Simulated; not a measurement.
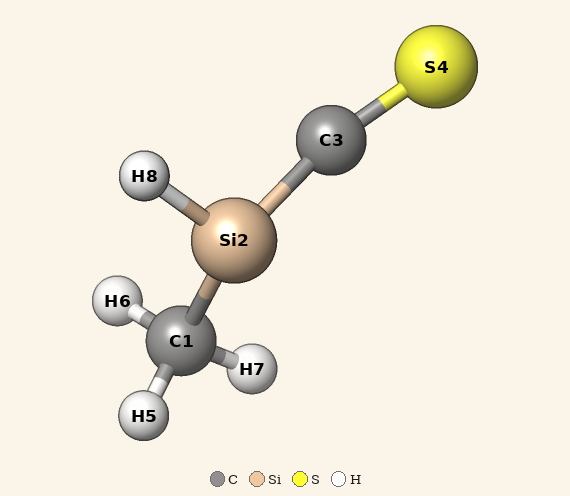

The atoms are numbered. The computed structure is the end point of a PBE0-D4/def2-TZVP optimisation. No frequency run is at hand to confirm it as a minimum.

What are the angles Si2–C1–H5, Si2–C1–H6, Si2–C1–H7, H5–C1–H6, H5–C1–H7, H6–C1–H7, C1–Si2–C3, C1–Si2–H8, C3–Si2–H8, Si2–C3–S4?

| angle | degrees |
| --- | --- |
| Si2–C1–H5 | 109.7 |
| Si2–C1–H6 | 111.6 |
| Si2–C1–H7 | 109.7 |
| H5–C1–H6 | 108.7 |
| H5–C1–H7 | 108.0 |
| H6–C1–H7 | 109.0 |
| C1–Si2–C3 | 112.7 |
| C1–Si2–H8 | 115.2 |
| C3–Si2–H8 | 106.9 |
| Si2–C3–S4 | 166.5 |

Time and hardware: the PBE0-D4/def2-TZVP run behind this (8 atoms in its input) took 28 s of wall time on 2 threads of Arm Neoverse V2. The host was shared with other jobs. The program was a development build.
